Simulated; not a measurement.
# Ta2CF2 monolayer: following an unstable mode, part 2 of 2

Which phase does Ta2CF2 monolayer fall into along its unstable mode, and how much energy does it gain?

DFT PBEsol, scalar-relativistic, plane waves, PAW.

So far, highest frequency on the path or at a solved wavevector (cm⁻¹): step 2 (response at finite wavevector) 792. Also lowest frequency on the path (cm⁻¹): step 2 -82.0.

## 5. Energy along the mode, all amplitudes (two of the runs are shown above)

An imaginary frequency means negative curvature, so the energy should fall and then rise again as anharmonic terms take over.

This step gave:

```
depth at the lowest point sampled  : 3.313 meV/atom
largest atomic shift at that point : 0.14 Å
```

Energy from the parent against largest atomic shift:

| largest atomic shift (Å) | energy from the parent (meV/atom) |
| --- | --- |
| 0.000 | 0 |
| 0.040 | -0.466 |
| 0.080 | -1.62 |
| 0.140 | -3.31 |
| 0.220 | 1.92 |
| 0.320 | 35.0 |

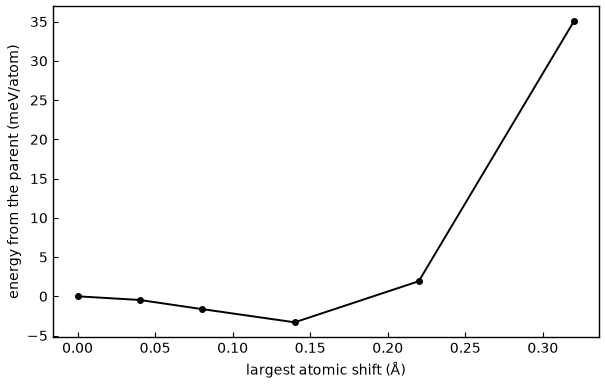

Energy from the parent against largest atomic shift.

Displacement at unit largest shift by atom:

| atom | x (Å) | y (Å) | z (Å) | size |
| --- | --- | --- | --- | --- |
| C1 | 0.00 | 0.17 | 0.99 | 1.00 |
| C2 | 0.00 | -0.17 | -0.99 | 1.00 |
| Ta3 | 0.00 | 0.55 | -0.09 | 0.56 |
| Ta4 | 0.00 | -0.55 | 0.09 | 0.56 |
| Ta5 | 0.00 | -0.55 | 0.09 | 0.56 |
| Ta6 | 0.00 | 0.55 | -0.09 | 0.56 |
| F7 | 0.00 | 0.00 | -0.51 | 0.51 |
| F8 | 0.00 | 0.00 | 0.51 | 0.51 |
| F9 | 0.00 | 0.00 | 0.51 | 0.51 |
| F10 | 0.00 | 0.00 | -0.51 | 0.51 |

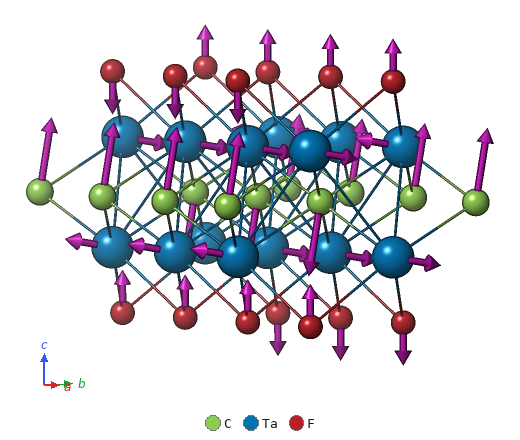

Displacement at unit largest shift as arrows, the longest 1.00 Å. 3×1×1 cells are drawn. Some periodic images of atoms are drawn too.

The lowest of the steps tried is at 0.14 Å, 3.31 meV/atom below the parent; the bottom of the well need not coincide with a step.

## 6. Relaxation from the frozen mode

Starting from the lowest point found, all atoms and the cell are let go, so that strain and other modes of the same symmetry can join in.

Contents of input.yaml:

```yaml
crystal:
  lattice:
    - [3.1663041994, 0.0, 0.0]
    - [0.0, 5.4841997456, 0.0]
    - [0.0, 0.0, 33.2]
  atoms:
    - { symbol: C, position: [0.0, 0.0043305522, 0.3053605678] }
    - { symbol: C, position: [0.5, 0.4956694478, 0.2970490707] }
    - { symbol: Ta, position: [0.0, 0.3472871605, 0.3336054546] }
    - { symbol: Ta, position: [0.5, 0.8193795062, 0.334395237] }
    - { symbol: Ta, position: [0.5, 0.1527128395, 0.2688041839] }
    - { symbol: Ta, position: [1.0, 0.6806204938, 0.2680144015] }
    - { symbol: F, position: [0.5, 0.1666954446, 0.373556134] }
    - { symbol: F, position: [1.0, 0.6666378887, 0.3778936135] }
    - { symbol: F, position: [0.0, 0.3333045554, 0.2288535045] }
    - { symbol: F, position: [0.5, 0.8333621113, 0.224516025] }
  periodic: [true, true, false]
kpoints:
  mp_grid: { grid: [12, 8, 1] }
hamiltonian:
  xc: pbesol
scf:
  occupations: { method: methfessel_paxton, width: 0.15 }
output:
  forces: true
  stress: true
  eigenvalues: true
relax:
  adjacent_minimum: "off"
  f_tol: 0.002
  max_steps: 120
  cell: { stress_2d_tol: 0.005 }
```

Command:

```sh
$ dft run input.yaml --threads 8 --pin off --max-ram 14336MiB --backend cpu --events-out ev --progress --plain --runs-dir out
```

Numbers of over 12 decimals in the logs are rounded to 6 here.

The program printed:

```text
[...]
Crystal: 10 atoms, lattice volume = 576.506 Å³
Basis set: ecut = 420 eV, 11255 PW (Γ), exchange–correlation on 48×80×450 points (8 copies of the dense FFT grid, shifted against one another)
Bands: 54, of which v1, the nominal top of the filled ones, is band 44 counted from 1 (43 counted from 0)
Symmetry: 4 space group operations
[...]
k-points: 35 of 96
[...]
SCF iter   1: F=—  HF=-42926.146862 eV  |F-HF|=—  |Δ(HF+E_count)|=         —  Δρ=7.73e-3  dr2=4.56e-1  ethr=1.77e-3  ⟨swp⟩=12.0  Hψ=12861  notcnv=0
[...]
SCF iter  10: F=-42926.043599 eV  HF=-42926.043599 eV  |F-HF|=7.20e-10  |Δ(HF+E_count)|=   8.54e-9  S|Δr|=    0.00e0  Δρ=1.64e-7  dr2=1.03e-10  ethr=2.24e-12  ⟨swp⟩=3.3  Hψ=6511  notcnv=0
SCF 1 converged in 10 iterations: F = -42926.043599 eV  dr2 = 1.03e-10
[...]
relax step   1: F+E_penalty+E_count = -42926.04359944 eV  Δ(F+E_penalty+E_count) = +0.000e0 eV  max|allowed force component| = 4.654e-1 eV/Å  Δτ_max = 0.0000 Å  P = -0.798 N/m  Ω = 576.506 Å³  fix = [c, alpha, beta]  reactions: c +0.000 N/m; alpha +0.000 N/m/rad  (10 SCF iters, dr2 threshold 1.00e-7 eV, accepted)
Crystal: 10 atoms, lattice volume = 565.694 Å³
Basis set: ecut = 420 eV, 11055 PW (Γ), exchange–correlation on 48×80×450 points (8 copies of the dense FFT grid, shifted against one another)
[...]
iter 1 solved again at ethr=4.72e-5 eV; its pass at ethr=3.10e-3 eV (dr2=4.15e-2 eV) is discarded
[...]
SCF iter   6: F=-42926.063879 eV  HF=-42926.063879 eV  |F-HF|=5.19e-7  |Δ(HF+E_count)|=   3.24e-6  S|Δr|=    0.00e0  Δρ=1.16e-5  dr2=6.05e-7  ethr=1.14e-9  ⟨swp⟩=19.0  Hψ=14836  notcnv=0
SCF 2 converged in 6 iterations: F = -42926.063879 eV  dr2 = 6.05e-7
relax step   2: F+E_penalty+E_count = -42926.06387925 eV  Δ(F+E_penalty+E_count) = -2.028e-2 eV  max|allowed force component| = 4.618e-1 eV/Å  Δτ_max = 0.0511 Å  P = -0.087 N/m  Ω = 565.694 Å³  energy of the carried Pulay correction = +8.040e-3 eV  fix = [c, alpha, beta]  reactions: c +0.000 N/m; alpha +0.000 N/m/rad  (6 SCF iters, dr2 threshold 1.00e-6 eV, accepted)
Crystal: 10 atoms, lattice volume = 568.020 Å³
Basis set: ecut = 420 eV, 11079 PW (Γ), exchange–correlation on 48×80×450 points (8 copies of the dense FFT grid, shifted against one another)
[...]
SCF iter   5: F=-42926.079726 eV  HF=-42926.079726 eV  |F-HF|=2.92e-7  |Δ(HF+E_count)|=   3.22e-6  S|Δr|=    0.00e0  Δρ=1.10e-5  dr2=5.60e-7  ethr=1.14e-9  ⟨swp⟩=15.5  Hψ=15609  notcnv=0
SCF 3 converged in 5 iterations: F = -42926.079726 eV  dr2 = 5.60e-7
relax step   3: F+E_penalty+E_count = -42926.07972640 eV  Δ(F+E_penalty+E_count) = -1.585e-2 eV  max|allowed force component| = 1.668e-1 eV/Å  Δτ_max = 0.0244 Å  P = -0.060 N/m  Ω = 568.020 Å³  energy of the carried Pulay correction = +6.297e-3 eV  fix = [c, alpha, beta]  reactions: c +0.000 N/m; alpha +0.000 N/m/rad  (5 SCF iters, dr2 threshold 1.00e-6 eV, accepted)
[... from here on, the SCF cycles and remarks between the steps are left out ...]
relax step   4: F+E_penalty+E_count = -42926.08342172 eV  Δ(F+E_penalty+E_count) = -3.695e-3 eV  max|allowed force component| = 1.702e-1 eV/Å  Δτ_max = 0.0077 Å  P = +0.037 N/m  Ω = 567.614 Å³  energy of the carried Pulay correction = +6.601e-3 eV  fix = [c, alpha, beta]  reactions: c +0.000 N/m; alpha +0.000 N/m/rad  (5 SCF iters, dr2 threshold 1.00e-6 eV, accepted)
relax step   5: F+E_penalty+E_count = -42926.09031993 eV  Δ(F+E_penalty+E_count) = -6.898e-3 eV  max|allowed force component| = 5.658e-2 eV/Å  Δτ_max = 0.0249 Å  P = -0.073 N/m  Ω = 565.525 Å³  energy of the carried Pulay correction = +8.167e-3 eV  fix = [c, alpha, beta]  reactions: c +0.000 N/m; alpha +0.000 N/m/rad  (6 SCF iters, dr2 threshold 1.00e-6 eV, accepted)
relax step   6: F+E_penalty+E_count = -42926.09093611 eV  Δ(F+E_penalty+E_count) = -6.162e-4 eV  max|allowed force component| = 9.488e-3 eV/Å  Δτ_max = 0.0041 Å  P = +0.009 N/m  Ω = 565.243 Å³  energy of the carried Pulay correction = +8.378e-3 eV  fix = [c, alpha, beta]  reactions: c -0.000 N/m; alpha -0.000 N/m/rad  (5 SCF iters, dr2 threshold 2.00e-7 eV, accepted)
relax step   7: F+E_penalty+E_count = -42926.09100319 eV  Δ(F+E_penalty+E_count) = -6.708e-5 eV  max|allowed force component| = 5.976e-3 eV/Å  Δτ_max = 0.0009 Å  P = +0.005 N/m  Ω = 565.178 Å³  energy of the carried Pulay correction = +8.428e-3 eV  fix = [c, alpha, beta]  reactions: c +0.000 N/m; alpha +0.000 N/m/rad  (5 SCF iters, dr2 threshold 5.63e-9 eV, accepted)
relax step   8: F+E_penalty+E_count = -42926.09101608 eV  Δ(F+E_penalty+E_count) = -1.289e-5 eV  max|allowed force component| = 1.341e-3 eV/Å  Δτ_max = 0.0004 Å  P = -0.001 N/m  Ω = 565.166 Å³  energy of the carried Pulay correction = +8.437e-3 eV  fix = [c, alpha, beta]  reactions: c -0.000 N/m; alpha +0.000 N/m/rad  (5 SCF iters, dr2 threshold 2.23e-9 eV, accepted)
relax step   9: F+E_penalty+E_count = -42926.08377135 eV  Δ(F+E_penalty+E_count) = +7.245e-3 eV  max|allowed force component| = 1.310e-3 eV/Å  Δτ_max = 0.0000 Å  P = -0.104 N/m  Ω = 565.166 Å³  fix = [c, alpha, beta]  reactions: c +0.000 N/m; alpha -0.000 N/m/rad  stress off target by 1.17e-1 N/m on what of the cell is left free  SCF on the basis re-selected at this cell (its energy is not comparable with the rows above)  (9 SCF iters)
relax step  10: F+E_penalty+E_count = -42926.08424421 eV  Δ(F+E_penalty+E_count) = -4.729e-4 eV  max|allowed force component| = 5.425e-3 eV/Å  Δτ_max = 0.0022 Å  P = +0.003 N/m  Ω = 564.597 Å³  energy of the carried Pulay correction = +4.257e-4 eV  fix = [c, alpha, beta]  reactions: c +0.000 N/m; alpha -0.000 N/m/rad  (5 SCF iters, dr2 threshold 1.50e-8 eV, accepted)
relax step  11: F+E_penalty+E_count = -42926.08430443 eV  Δ(F+E_penalty+E_count) = -6.023e-5 eV  max|allowed force component| = 1.666e-3 eV/Å  Δτ_max = 0.0011 Å  P = +0.006 N/m  Ω = 564.534 Å³  energy of the carried Pulay correction = +4.724e-4 eV  fix = [c, alpha, beta]  reactions: c -0.000 N/m; alpha +0.000 N/m/rad  (6 SCF iters, dr2 threshold 1.84e-9 eV, accepted)
relax step  12: F+E_penalty+E_count = -42926.08428220 eV  Δ(F+E_penalty+E_count) = +2.223e-5 eV  max|allowed force component| = 1.078e-3 eV/Å  Δτ_max = 0.0002 Å  P = +0.001 N/m  Ω = 564.565 Å³  energy of the carried Pulay correction = +4.492e-4 eV  fix = [c, alpha, beta]  reactions: c -0.000 N/m; alpha +0.000 N/m/rad  (5 SCF iters, dr2 threshold 1.66e-10 eV, accepted)
[...]
SCF iter   1: F=—  HF=-42926.084004 eV  |F-HF|=—  |Δ(HF+E_count)|=         —  Δρ=5.25e-6  dr2=2.51e-8  ethr=1.57e-7  ⟨swp⟩=8.7  Hψ=23177  notcnv=0
eigensolver tolerance schedule: the retry pair's looser diagonalisation over-reported the residual by 5503.02 of it (diagonalisation noise at 0.39 of the residual, at the tolerance the schedule requests for it); recorded, not acted on — ethr = c·dr2/N_el stays at c = 1.0e-1
SCF iter   2: F=—  HF=-42926.083820 eV  |F-HF|=—  |Δ(HF+E_count)|=   1.84e-4  S|Δr|=    0.00e0  Δρ=3.86e-6  dr2=4.61e-8  ethr=2.85e-11  ⟨swp⟩=6.8  Hψ=8413  notcnv=0
[...]
SCF iter   7: F=-42926.083820 eV  HF=-42926.083820 eV  |F-HF|=1.24e-10  |Δ(HF+E_count)|=  8.73e-11  S|Δr|=    0.00e0  Δρ=4.04e-9  dr2=5.38e-14  ethr=1.00e-12  ⟨swp⟩=14.7  Hψ=12760  notcnv=0
SCF 13 converged in 7 iterations: F = -42926.083820 eV  dr2 = 5.38e-14
relax step  13: F+E_penalty+E_count = -42926.08382028 eV  Δ(F+E_penalty+E_count) = +4.619e-4 eV  max|allowed force component| = 1.106e-3 eV/Å  Δτ_max = 0.0000 Å  P = -0.002 N/m  Ω = 564.565 Å³  fix = [c, alpha, beta]  reactions: c +0.000 N/m; alpha -0.000 N/m/rad  stress off target by 3.42e-3 N/m on what of the cell is left free  SCF on the basis re-selected at this cell (its energy is not comparable with the rows above)  (7 SCF iters)
[...]
SCF converged after 7 iterations
[...]
Free energy (F): -42926.083820 eV
[...]
Internal energy: -42926.086376 eV  (E = F + TS)
E sigma→0 (E₀):  -42926.084459 eV
Entropy (-TS):   0.002556 eV (0.256 meV/atom)
Fermi energy:    -3.903951 eV
[...]
--- Forces (eV/Å), atoms counted from 1 ---
  atom   1  C      0.00000000     0.00064870    -0.00046898
  atom   2  C      0.00000000    -0.00064870     0.00046898
  atom   3  Ta     0.00000000    -0.00062861     0.00069464
  atom   4  Ta     0.00000000    -0.00022940     0.00110551
  atom   5  Ta     0.00000000     0.00062861    -0.00069464
  atom   6  Ta     0.00000000     0.00022940    -0.00110551
  atom   7  F      0.00000000     0.00014117     0.00023456
  atom   8  F      0.00000000     0.00035810    -0.00024171
  atom   9  F      0.00000000    -0.00014117    -0.00023456
  atom  10  F      0.00000000    -0.00035810     0.00024171
  max |Σ_I F_I| component: 0.00e0 eV/Å
--- 2D stress c σ (N/m, compression-positive) ---
       -0.003422       0.000000       0.000000
        0.000000      -0.001223       0.000000
        0.000000       0.000000      -0.000000
  P = ½ c Tr σ = -0.0023 N/m
--- Band table (eV; the first three rows and the last of 35) ---
  k-point 0: bands = [... 40 lower, -7.9063, -5.3772, -5.2653, -4.7728, -3.2326, -2.7354, -2.6431, -2.4661, ... 6 higher]
  k-point 1: bands = [... 40 lower, -7.8694, -5.4474, -5.3015, -4.7564, -3.1719, -2.9895, -2.6830, -2.5833, ... 6 higher]
  k-point 2: bands = [... 40 lower, -7.7388, -5.8491, -5.0750, -4.7117, -3.7090, -2.9477, -2.7917, -2.7236, ... 6 higher]
  k-point 34: bands = [... 40 lower, -7.7196, -7.7196, -2.7936, -2.7936, -1.9089, -1.9089, -1.7420, -1.7420, ... 6 higher]
  ° read free of the cell's end (the report's vacuum.weakly_bound_levels)
--- Relaxed structure (11 steps of the walk, 11 accepted, 2 SCFs on fresh bases) ---
  F+E_penalty+E_count = -42926.08382028 eV   max|allowed force component| = 1.106e-3 eV/Å   (the final SCF, on the basis selected at the relaxed cell)
  cell:  # Å, volume = 564.5649 Å³
    - [3.125103, 0.0, 0.0]
    - [0.0, 5.441409, 0]
    - [0.0, 0, 33.2]
  atoms:
    - { symbol: C, position: [0.0, 0.00485736, 0.306709] }
    - { symbol: C, position: [0.5, 0.495143, 0.295701] }
    - { symbol: Ta, position: [0.0, 0.354448, 0.334162] }
    - { symbol: Ta, position: [0.5, 0.812244, 0.335782] }
    - { symbol: Ta, position: [0.5, 0.145552, 0.268247] }
    - { symbol: Ta, position: [1.0, 0.687756, 0.266627] }
    - { symbol: F, position: [0.5, 0.170373, 0.373804] }
    - { symbol: F, position: [1.0, 0.668718, 0.380000] }
    - { symbol: F, position: [0.0, 0.329627, 0.228606] }
    - { symbol: F, position: [0.5, 0.831282, 0.222410] }
```

Wall time 2.7 min (8 threads of Arm Neoverse V2, shared host); peak memory 2.2 GiB.

Relaxation path:

| step | energy less that of the first step (eV) | largest force component (eV/Å) | volume (Å³) |
| --- | --- | --- | --- |
| 1 | 0.0000 | 0.4654 | 576.51 |
| 2 | -0.0203 | 0.4618 | 565.69 |
| 3 | -0.0361 | 0.1668 | 568.02 |
| 4 | -0.0398 | 0.1702 | 567.61 |
| 5 | -0.0467 | 0.0566 | 565.52 |
| 6 | -0.0473 | 0.0095 | 565.24 |
| 7 | -0.0474 | 0.0060 | 565.18 |
| 8 | -0.0474 | 0.0013 | 565.17 |
| 9* | -0.0402 | 0.0013 | 565.17 |
| 10 | -0.0406 | 0.0054 | 564.60 |
| 11 | -0.0407 | 0.0017 | 564.53 |
| 12 | -0.0407 | 0.0011 | 564.56 |
| 13* | -0.0402 | 0.0011 | 564.56 |

Relaxation steps marked * repeat the geometry before them on a plane-wave basis chosen anew for their cell, so energy and pressure can jump there.

The run keeps the 4 symmetry operations that it works with, so distortions that break them were not tested.

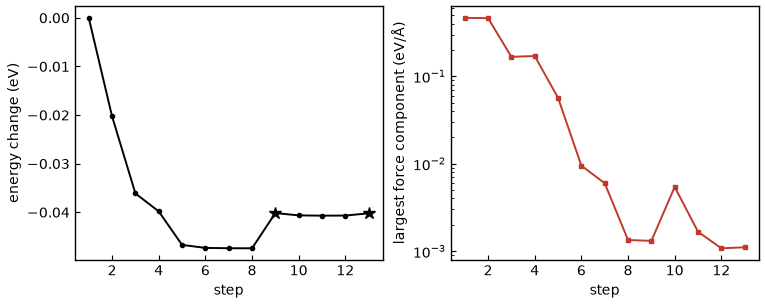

Energy and largest force along the relaxation. Stars mark steps on a basis chosen anew.

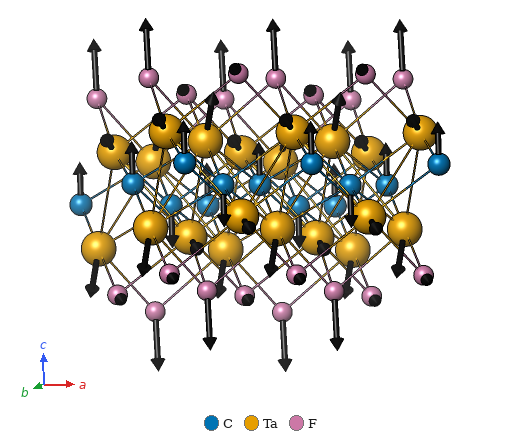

Displacements in the relaxation, exaggerated, measured against the changing cell; the longest in the cell stands for 0.07 Å. 2×2×1 cells are drawn. Some periodic images of atoms are drawn too.

| cell as run | before | after | change |
| --- | --- | --- | --- |
| a (Å) | 3.166 | 3.125 | -1.3 % |
| b (Å) | 5.484 | 5.441 | -0.8 % |

The atoms that moved most (Å, along periodic axes as changes of fractional coordinates times the final cell, across vacuum about the mean position):

| atom | dx | dy | dz | length |
| --- | --- | --- | --- | --- |
| F8 | 0.000 | 0.011 | 0.070 | 0.071 |
| F10 | 0.000 | -0.011 | -0.070 | 0.071 |
| Ta4 | 0.000 | -0.039 | 0.046 | 0.060 |
| Ta6 | 0.000 | 0.039 | -0.046 | 0.060 |
| C2 | 0.000 | -0.003 | -0.045 | 0.045 |
| C1 | 0.000 | 0.003 | 0.045 | 0.045 |
| Ta3 | 0.000 | 0.039 | 0.018 | 0.043 |
| Ta5 | 0.000 | -0.039 | -0.018 | 0.043 |

Final coordinates:

```xyz
10
Lattice="3.1251 0.0000 0.0000 0.0000 5.4414 0.0000 0.0000 0.0000 33.2000" Properties=species:S:1:pos:R:3
C     0.0000    0.0264   10.1827
C     1.5626    2.6943    9.8173
Ta    0.0000    1.9287   11.0942
Ta    1.5626    4.4198   11.1480
Ta    1.5626    0.7920    8.9058
Ta    3.1251    3.7424    8.8520
F     1.5626    0.9271   12.4103
F     3.1251    3.6388   12.6160
F     0.0000    1.7936    7.5897
F     1.5626    4.5233    7.3840
```

This step gave:

| Item | Value |
| --- | --- |
| area per atom | 1.7 Å² |

The distorted start has space group P2_1/m; the relaxation ends in P2_1/m.

## 7. The phases reached

The phases reached along the modes that were followed are set side by side.

Energies are those of the first relaxation, on the mesh of the frozen mode; space group, volume and gap are those of the last relaxation. Phases, by row:

| mode frozen in | space group | energy from parent (meV/atom) | volume (Å³/atom) | gap on mesh (eV) | lowest zone-centre optical mode (cm⁻¹) | largest shift (Å) |
| --- | --- | --- | --- | --- | --- | --- |
| parent | P-3m1 | 0 | 57.65 | 0 | – | – |
| q = (0, -0.5, 0), 82i cm⁻¹ | P2_1/m | -7.35 | 56.46 | 0 | – | 0.185 |

## 8. Outcome

* unstable mode of the parent: q = (0, -0.5, 0), 82i cm⁻¹
* depth at the lowest point sampled: 3.31 meV/atom
* largest atomic shift at that point: 0.14 Å
* space group reached (within 0.01 Å): P2_1/m
* energy gained over the parent (first relaxation, on the mesh of the frozen mode): 7.35 meV/atom
* area per atom, phase reached: 1.7 Å²

**Reading.** Along this mode the structure falls into P2_1/m, 7.35 meV/atom below the parent. At the parent's cell the well is 3.313 meV/atom deep on the steps tried, with its lowest point at a shift of 0.14 Å. Relaxing atoms and cell changes the gain by +4.04 meV/atom against the lowest step (energies at zero smearing). The modes of the phase reached were not computed on this path. Each path keeps the symmetry of its pattern, so a lower phase may lie along a pattern not tried. With no gap, or one that is small against the smearing, the frequencies hang on the k mesh and the smearing, most of all near Kohn anomalies. In a sheet or slab the interpolated bending branch near Γ is rough, since the rotational sum rule isn't imposed. Spin-orbit coupling is left out, which can matter for the heavy elements here. A phonon run warned that its eigensolver left some bands unconverged in a pass. The starting cell was built on a prototype and not taken from a measurement.

[Logs are printed without paths, hosts, clocks, repeated set-up lines and the standing remarks that a program may print on its own settings, such as how far it seeks lower states.]

[Hosts, paths, dates, database ids (printed as entryN), source tags and the programs' standing remarks are cut or masked in the printed files.]
